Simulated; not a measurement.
# NbGa2 (built on the sites of a database entry of NbB2): vibrational entropy S against temperature, fitted and tested on a withheld row

System: NbGa2 (built on the sites of a database entry of NbB2), 1 Nb and 2 Ga in the cell, space group P6/mmm. Cell as run: a = 4.435, b = 4.435, c = 2.761 Å, angles 90.0, 90.0, 120.0°, 3 atoms. From the study “NbGa2 (built on the sites of a database entry of NbB2): from the cell to its phonons”.

Method: DFT PBE+D3(BJ), scalar-relativistic, plane waves, PAW. Settings shared by all rows: cutoff 420 eV, 12×12×16 k-mesh, 3×3×4 q-mesh, Methfessel-Paxton occupations, smearing width 0.2 eV. The phonon runs are without spin polarisation, although the cell has an odd electron count. The starting cell was built on a prototype and not taken from a measurement, so the phase need not exist. These are harmonic frequencies at zero temperature: anharmonic shifts, linewidths and thermal expansion are left out.

Harmonic thermodynamic functions per atom, from the density of states. Interpolated from a 3×3×4 q mesh.

Computed values, one withheld:

```tsv
temperature (K)	vibrational entropy S (J/mol-atom/K)
0	0.00
50	3.23
100	11.55
200	25.28
300	34.62
400	41.52
500	46.96
600	?
700	55.23
800	58.54
900	61.45
1000	64.07
```

Q: Choose a law, fit it, and give the withheld vibrational entropy S (temperature = 600 K).

**Law.** At high temperature the harmonic entropy is S = 3R [ln(T/θ₀) + 1] + b/T², with kθ₀ the geometric mean of ħω, so S − 3R ln T is a straight line in 1/T² (3R = 24.943 J/(mol K), T in K). Only rows from 300 K up are used. In symbols, S − 3R ln T = c0 + c1 (10⁴/T²), with vibrational entropy S in J/mol-atom/K.

**Fit.** Least squares on 7 rows: the means are 0.0388556 for 10⁴/T² and -108.066 for S − 3R ln T; the sums about the means are Sxx = 0.00819644 and Sxy = 0.0473262. So c1 = Sxy/Sxx = 5.774 and c0 = -108.066 − c1 × 0.0388556 = -108.291.

```tsv
temperature (K)	10⁴/T²	S − 3R ln T	computed	fit	computed − fit
300	0.11111	-107.6517	34.62	34.622	-0.002
400	0.0625	-107.9275	41.52	41.517	0.003
500	0.04	-108.0535	46.96	46.953	0.007
700	0.020408	-108.1762	55.23	55.233	-0.003
800	0.015625	-108.1969	58.54	58.536	0.004
900	0.012346	-108.2249	61.45	61.455	-0.005
1000	0.01	-108.2329	64.07	64.070	0.000
```

The intercept is 3R (1 − ln θ₀), so θ₀ = exp(1 − c0/3R) = 209 K, or 145 cm⁻¹.

**Prediction.** At temperature = 600 K, 10⁴/T² = 0.027778, the fit gives S − 3R ln T = -108.1306, so the law predicts 51.431 J/mol-atom/K. The computed value is 51.43 J/mol-atom/K, within one unit of its last digit of the prediction. The row lies between fitted rows, so this is an interpolation.

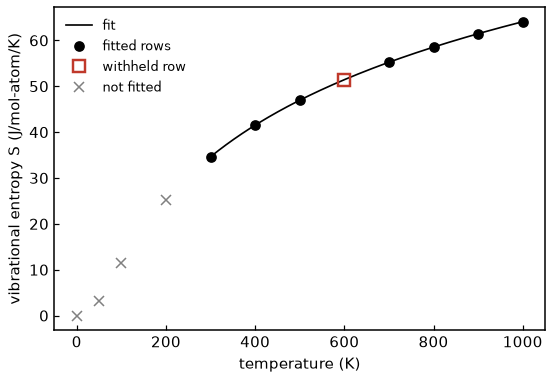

The rows, the fitted law and the withheld row.

Cost of the run (DFPT phonons, PBE+D3(BJ), NbGa2, 3 atoms, k-mesh 12×12×16, cutoff 420 eV, q-mesh 3×3×4): 14 min of wall time on 8 threads of Arm Neoverse N1, shared host.

[Logs are printed without paths, hosts, clocks, repeated set-up lines and the standing remarks that a program may print on its own settings, such as how far it seeks lower states.]

[Hosts, paths, dates, database ids (printed as entryN), source tags and the programs' standing remarks are cut or masked in the printed files.]
